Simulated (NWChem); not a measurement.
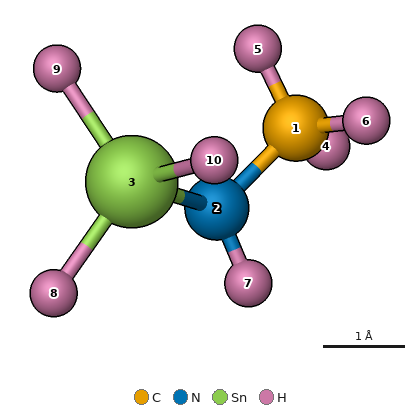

Fig. 1: The structure (ball-and-stick view, seen at a tilt; atoms are numbered from 1 in the order of the input). Sticks mark near contacts.

Energy and gradient calculation, with input and output: CH7NSn

- system: CH7NSn, SMILES C[NH][SnH3]
- method: HF/def2-SVP, RHF, core potentials def2-SVP (NWChem 7.3.0)

The geometry comes from this level: PBE0-D4/def2-TZVP.

What the program printed:
```
Total energy (eV): -8425.287702
forces (eV/A):
C    -0.20492   -0.10146   -0.07050
N     0.28030    0.14074   -0.47987
Sn    0.05564   -0.07940    0.23032
H     0.04397    0.05780    0.03888
H     0.01743    0.00561   -0.06248
H    -0.03070   -0.07734    0.01676
H    -0.23767    0.11251    0.22487
H     0.04705   -0.04134    0.03425
H     0.01836   -0.00499    0.07780
H     0.01054   -0.01224   -0.01003
dipole (e A): [ 0.1483  0.0739 -0.1012]
```

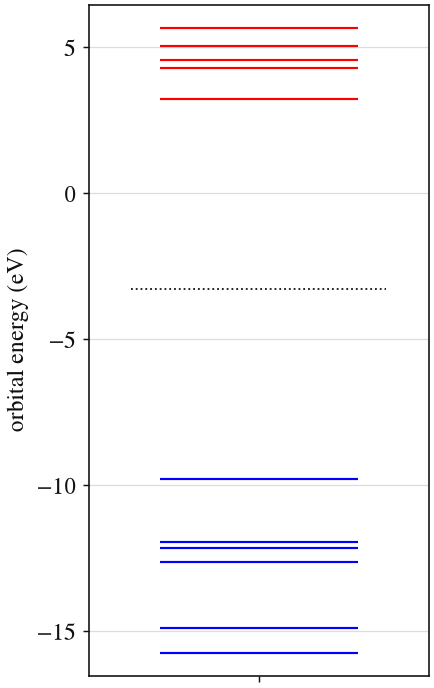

Fig. 2: Orbital energies near the frontier; the dotted line parts filled from empty levels, and levels within 0.02 eV of each other stand side by side. Highest filled −9.80 eV, lowest empty 3.22 eV, 13.02 eV apart.

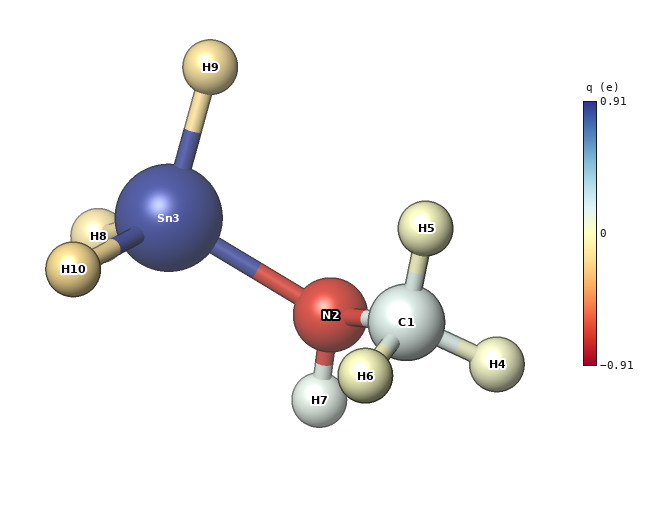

Fig. 3: Mulliken charges, as the colour of each atom (ball-and-stick view, seen at a tilt; atoms are numbered from 1 in the order of the input; Mulliken charges depend strongly on the basis). By element: C +0.15, N −0.71, Sn +0.87 and H −0.18 to +0.14 e.

The run was set up as follows.

Input file:
```python
from ase import Atoms
from ase.calculators.nwchem import NWChem

mol = Atoms(['C', 'N', 'Sn', 'H', 'H', 'H', 'H', 'H', 'H', 'H'], positions=[
    [-0.898400, 0.758000, -0.879200],
    [-0.343000, -0.532900, -0.516500],
    [0.897300, -0.629400, 1.085100],
    [-1.664200, 0.637600, -1.652700],
    [-1.396800, 1.201100, -0.011700],
    [-0.168200, 1.494600, -1.247500],
    [0.037300, -1.004000, -1.326200],
    [1.451700, -2.239000, 1.169900],
    [-0.052600, -0.195500, 2.433700],
    [2.220200, 0.458400, 0.948000],
])

calc = NWChem(
    label='input',
    theory='scf',
    memory='2200 mb',
    basis='def2-SVP',
    basispar='spherical bse',
    scf={'nopen': '0', 'rhf': None, 'thresh': '1e-08', 'maxiter': '80'},
    **{'ecp bse': {'Sn library': 'def2-SVP'}},
)
mol.calc = calc

forces = mol.get_forces()
print("Total energy (eV):", round(mol.get_potential_energy(), 6))
print("forces (eV/A):")
for s, f in zip(mol.symbols, forces):
    print(f"{s:2s} {f[0]:10.5f} {f[1]:10.5f} {f[2]:10.5f}")
print("dipole (e A):", mol.get_dipole_moment().round(4))
```

File input.nwi:
```
title "input"

permanent_dir input

scratch_dir input

start input

geometry units angstrom nocenter noautosym noautoz
  C  -8.9839999999999998e-01 7.5800000000000001e-01 -8.7919999999999998e-01
  N  -3.4300000000000003e-01 -5.3290000000000004e-01 -5.1649999999999996e-01
  Sn 8.9729999999999999e-01 -6.2939999999999996e-01 1.0851000000000000e+00
  H  -1.6641999999999999e+00 6.3759999999999994e-01 -1.6527000000000001e+00
  H  -1.3968000000000000e+00 1.2011000000000001e+00 -1.1700000000000000e-02
  H  -1.6819999999999999e-01 1.4945999999999999e+00 -1.2475000000000001e+00
  H  3.7300000000000000e-02 -1.0040000000000000e+00 -1.3262000000000000e+00
  H  1.4517000000000000e+00 -2.2389999999999999e+00 1.1698999999999999e+00
  H  -5.2600000000000001e-02 -1.9550000000000001e-01 2.4337000000000000e+00
  H  2.2202000000000002e+00 4.5839999999999997e-01 9.4799999999999995e-01
end

memory 2200 mb

basis spherical bse noprint
   * library def2-SVP
end

scf
  nopen 0
  rhf
  thresh 1e-08
  maxiter 80
end
ecp bse
  Sn library def2-SVP
end

task scf gradient
```

Launch command:
```bash
export ASE_NWCHEM_COMMAND="nwchem PREFIX.nwi > PREFIX.nwo"
python run.py
```

Summary:

| quantity | value |
| --- | --- |
| outcome | converged |
| total energy | −309.623615 hartree |
| basis functions | 89 |
| largest force | 0.573 eV/Å |
| HOMO | −9.80 eV |
| LUMO | 3.22 eV |
| dipole moment | 0.93 D |
| hardware | 1 thread of Intel Xeon @ 2.50GHz (Skylake/Cascade Lake), 16 GiB of memory available, shared host |
| wall time | 30 s |
| peak memory | 0.1 GiB |
